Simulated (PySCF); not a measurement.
**Run report: C₄H₉NSi₂, excited-state calculation**

The run: excited-state calculation of C₄H₉NSi₂. Method and program: TDDFT PBE0/def2-SVPD, vertical, gas phase, core orbitals frozen in the response (PySCF 2.14.0).

The geometry comes from this level: GFN2-xTB.

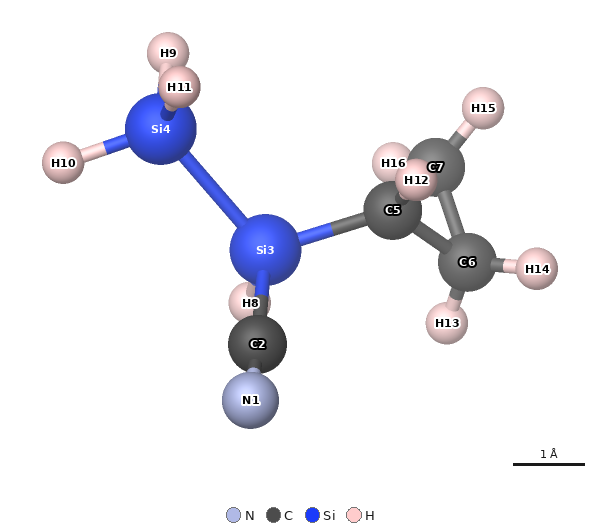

The structure (ball-and-stick view, seen at a tilt; atoms are numbered from 1 in the order of the input). Bond lengths as drawn: C–C 1.49 to 1.50 Å, C–H 1.08 to 1.09 Å, C–N 1.15 Å, C–Si 1.87 to 1.89 Å, H–Si 1.46 to 1.47 Å and Si–Si 2.32 Å.

Input
```
{"job": {"kind": "uv", "xc": "PBE0", "basis": "def2-SVPD", "nstates": 6, "ntriplets": 2}, "charge": 0, "multiplicity": 1}
N      1.226725     3.224297    -1.077635
C      0.914302     2.124648    -0.991463
Si     0.475134     0.310067    -0.842578
Si     2.400408    -0.961547    -0.627516
C     -0.640364     0.209342     0.677383
C     -2.115828     0.477044     0.575524
C     -1.630008    -0.917071     0.788208
H     -0.351807     0.078618    -2.041348
H      2.070895    -2.381931    -0.473835
H      3.257085    -0.830710    -1.806243
H      3.185569    -0.565863     0.543515
H     -0.182897     0.511493     1.613912
H     -2.526168     0.735013    -0.389271
H     -2.599704     0.984793     1.396553
H     -1.783212    -1.375073     1.754290
H     -1.707729    -1.614175    -0.033763
```

The first line tells a small driver script what to run in PySCF; the rest is the geometry in Å.

Run on 1 CPU thread, shared host.

Run as:
```bash
OMP_NUM_THREADS=1 python <driver script> task.json out
```

Log
```
coarse grid: 14240 points
cycle   1  E = -790.5619355636  dE =  5.992e-01  |g| = 4.241e-01  |ddm| = 5.378e+00
cycle   2  E = -790.4585070341  dE =  1.034e-01  |g| = 7.926e-01  |ddm| = 1.508e+00
cycle   3  E = -790.6074229181  dE = -1.489e-01  |g| = 1.535e-01  |ddm| = 9.462e-01
cycle   4  E = -790.6125492812  dE = -5.126e-03  |g| = 4.394e-02  |ddm| = 2.009e-01
cycle   5  E = -790.6129942698  dE = -4.450e-04  |g| = 9.365e-03  |ddm| = 7.093e-02
cycle   6  E = -790.6130177254  dE = -2.346e-05  |g| = 2.214e-03  |ddm| = 1.906e-02
cycle   7  E = -790.6130190248  dE = -1.299e-06  |g| = 5.981e-04  |ddm| = 5.412e-03
final grid: 128024 points
cycle   8  E = -790.7131785686  dE = -2.602e-05  |g| = 6.605e-03  |ddm| = 9.954e-02
cycle   9  E = -790.7131712653  dE =  7.303e-06  |g| = 8.557e-03  |ddm| = 2.045e-02
cycle  10  E = -790.7131898372  dE = -1.857e-05  |g| = 1.469e-03  |ddm| = 1.086e-02
cycle  11  E = -790.7131903091  dE = -4.719e-07  |g| = 3.388e-04  |ddm| = 1.594e-03
cycle  12  E = -790.7131903344  dE = -2.534e-08  |g| = 8.870e-05  |ddm| = 6.317e-04
cycle  13  E = -790.7131903365  dE = -2.022e-09  |g| = 2.450e-05  |ddm| = 1.691e-04
cycle  14  E = -790.7131903366  dE = -1.455e-10  |g| = 7.404e-06  |ddm| = 6.269e-05
```

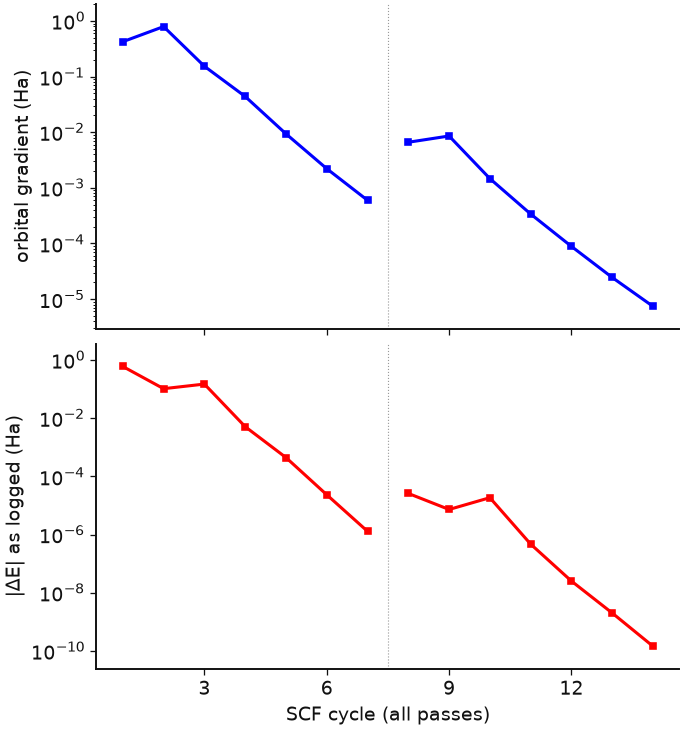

Convergence of the self-consistent field: orbital gradient and size of the energy change against the SCF cycle. The dotted line marks the change from a coarse to the final integration grid. The first 7 cycles use a coarse grid, the final grid takes over at cycle 8, and the field converges after 14 cycles in all.

```
converged SCF energy = -790.7131903366

Static polarisability (au): isotropic 104.298, principal 84.049 112.294 116.551

Singlet excitations
state   eV       nm        f      main configurations
  1   6.6189    187.3   0.04328   H->L 0.75
  2   6.7131    184.7   0.02075   H->L+1 0.77, H->L 0.10
  3   6.8978    179.7   0.01899   H-1->L 0.67
  4   7.1271    174.0   0.01833   H-1->L+1 0.22, H->L+2 0.19, H-1->L 0.16
  5   7.2244    171.6   0.02482   H-1->L+1 0.49, H->L+2 0.21, H-2->L 0.13
  6   7.2629    170.7   0.06301   H->L+2 0.36, H-2->L 0.33, H-3->L 0.10

Triplet excitations (Tamm-Dancoff, eV): 5.7148 6.0164
```

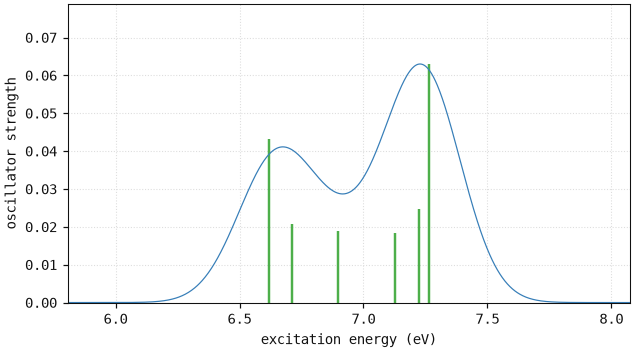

Computed excitations as sticks (degenerate states added up, dark ones marked on the axis), with a Gaussian envelope of 0.35 eV full width at half maximum, scaled to the tallest. Of the 6 states the lowest lies at 6.62 eV (f = 0.043); the strongest line is at 7.26 eV, or 171 nm (f = 0.063).

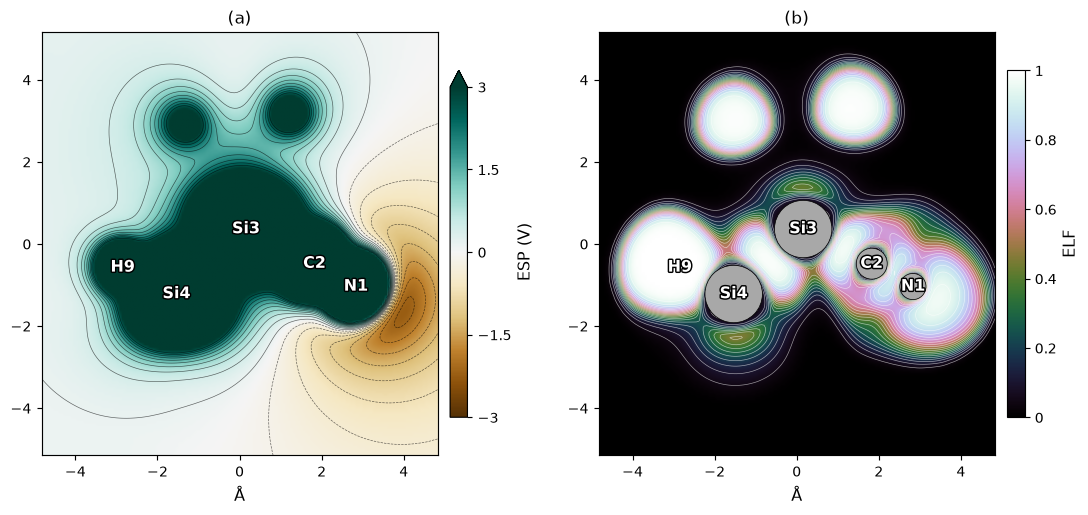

(a) molecular electrostatic potential; (b) ELF on the plane of atoms Si3, Si4 and H9. Grey discs, where drawn, cover atomic cores. The section cuts through N, C, Si and H sites. C–N (1.15 Å): the ELF peaks at about 0.90 between the atoms; a multiple bond by its length, whose ELF region spreads away from the axis. Si–H (1.47 Å): the ELF climbs to about 1 towards the hydrogen, as it does in any bond to H.

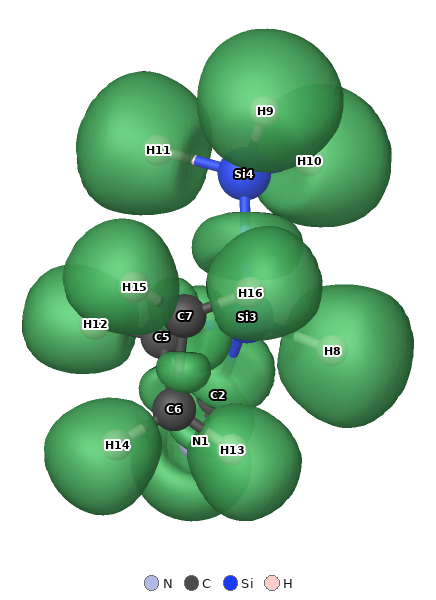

Isosurface of the electron localisation function at 0.8 (green), seen at an oblique angle. Core shells and regions of very low density are left out. Values along some short contacts: C–N (1.15 Å): the ELF peaks at about 0.90 between the atoms; a double or triple bond. C–C (1.49 Å): the ELF peaks at about 0.90 between the atoms (a covalent bond).

Results in brief

| quantity | value |
| --- | --- |
| outcome | converged |
| total energy | −790.713190 hartree |
| HOMO | −8.44 eV |
| LUMO | −0.70 eV |
| dipole moment | 4.28 D |
| mean polarisability | 104.30 a.u. |
| lowest singlet excitation | 6.62 eV |
| wall time | 44 s |
| peak memory | 0.9 GiB |

Hardware used: one thread of Arm Neoverse V1. The machine was shared with other jobs.
